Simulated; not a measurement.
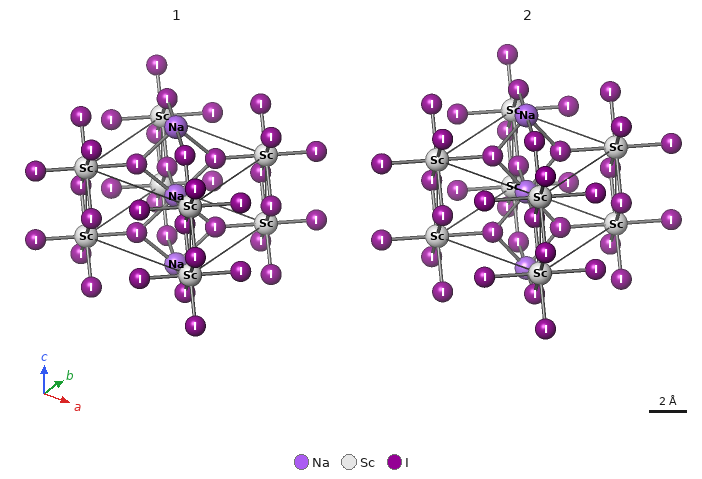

Two geometries of crystalline NaScI$_{4}$ (built on the AlSbO4-65 type type), drawn at one scale. One is the start of a relaxation, the other its converged end. Style: ball-and-stick. Shown: the cell of the calculation, from a free direction.

The calculation used DFT, PBEsol, plane waves, PAW. Set-up: plane-wave cutoff 420 eV; k-point mesh 4 × 4 × 4; occupations fermi dirac; smearing width 0.03 eV; no spin polarisation; cell and atoms relaxed; force threshold 0.01 eV/Å; at most 120 steps.

Which of the two is the end point?

Answer. Structure 1 is the relaxed one. The largest moves relative to the cell, 0.30 Å, are those of I atoms. Na and Sc stay in place. The volume changes by −6.0 %, with a = b 7.114 → 7.281 Å (+2.4 %), c 4.766 → 4.283 Å (−10.1 %), γ 91.4° → 93.3°. Among the contacts that change: I–Na 3.035 → 3.332 Å, I–Sc 3.089 → 2.812 Å, I–Sc 3.147 → 2.904 Å, I–Na 3.036 → 3.062 Å. Bond angles that change, for instance: I–Na–I 76.6° → 91.2°, I–Na–I 103.4° → 88.8°, Na–I–Na 103.4° → 88.8°. The space group stays Cmmm (No. 65). The energy falls by 155 meV per atom in 6 accepted moves (7 points after the start). Largest force component: 1.4 eV/Å at the start, 0.0068 eV/Å at the end. Pressure: −3.02 GPa at the start and −0.01 GPa at the end. The SCF was repeated once at an unchanged geometry on a basis and grid sized afresh for the cell, which shifted the energy by 0.2 meV per atom at most. Cost: 31 s on 2 threads of AMD EPYC 7R13 Processor (Zen 3) (shared host), peak memory 0.85 GiB.
